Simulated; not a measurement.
# CH5BClFS: the cost of one run

Method: RKS PBE-D4/def2-SVP.

## Step 1: The structure to begin with

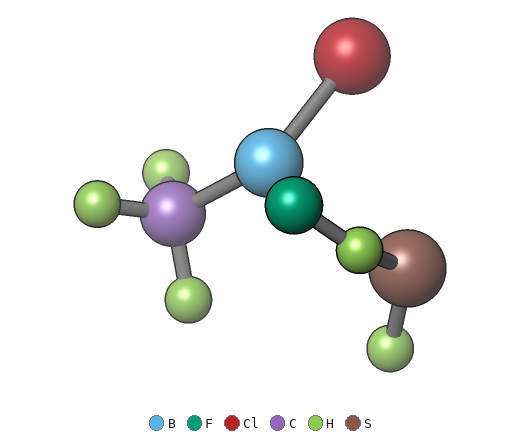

The starting structure, seen from a chosen angle (boron blue, fluorine teal, chlorine red, carbon purple, hydrogen green, sulfur brown).

As a file:

```xyz
10

B     0.0000    0.0000    0.0000
F     0.0000    0.0000    1.6700
Cl    1.6108    0.0000   -0.9300
C    -1.3856    0.0000   -0.8000
H    -1.9458   -0.9305   -0.5708
H    -1.9898    0.8797   -0.4946
H    -1.1839    0.0508   -1.8903
S     0.4606   -2.0266    0.6906
H    -0.4166   -2.9363    0.0881
H     0.2366   -1.0410    1.6601
```

## Step 2: Pulling towards end A

Springs on the bonds that form and break draw the guess towards this end; the thresholds are loose.

The input, input.yaml:

```yaml
crystal:
  periodic: [false, false, false]
  atoms:
    - { symbol: B, position_ang: [0.0, 0.0, 0.0] }
    - { symbol: F, position_ang: [0.0, 0.0, 1.67] }
    - { symbol: Cl, position_ang: [1.6108, 0.0, -0.93] }
    - { symbol: C, position_ang: [-1.3856, 0.0, -0.8] }
    - { symbol: H, position_ang: [-1.9458, -0.9305, -0.5708] }
    - { symbol: H, position_ang: [-1.9898, 0.8797, -0.4946] }
    - { symbol: H, position_ang: [-1.1839, 0.0508, -1.8903] }
    - { symbol: S, position_ang: [0.4606, -2.0266, 0.6906] }
    - { symbol: H, position_ang: [-0.4166, -2.9363, 0.0881] }
    - { symbol: H, position_ang: [0.2366, -1.041, 1.6601] }
basis:
  gaussian: { orbitals: def2-SVP }
hamiltonian:
  xc: pbe
  dispersion: d4
relax:
  f_tol: 0.15
  max_steps: 25
  restrain:
    - { distance: [0, 7], at: 3.09, k: 30.0 }
    - { distance: [9, 1], at: 2.12, k: 30.0 }
    - { distance: [0, 1], at: 1.32, k: 30.0 }
    - { distance: [9, 7], at: 1.4, k: 30.0 }
output:
  orbitals: {}
```

Run with:

```bash
$ dft run input.yaml --threads 2 --pin off --max-ram 3072MiB --backend cpu --events-out ev --progress --plain --runs-dir out
```

Q: Estimate wall time and peak memory on 2 threads of Arm Neoverse V1, shared host.

About 33 s, with a peak of 0.18 GiB.
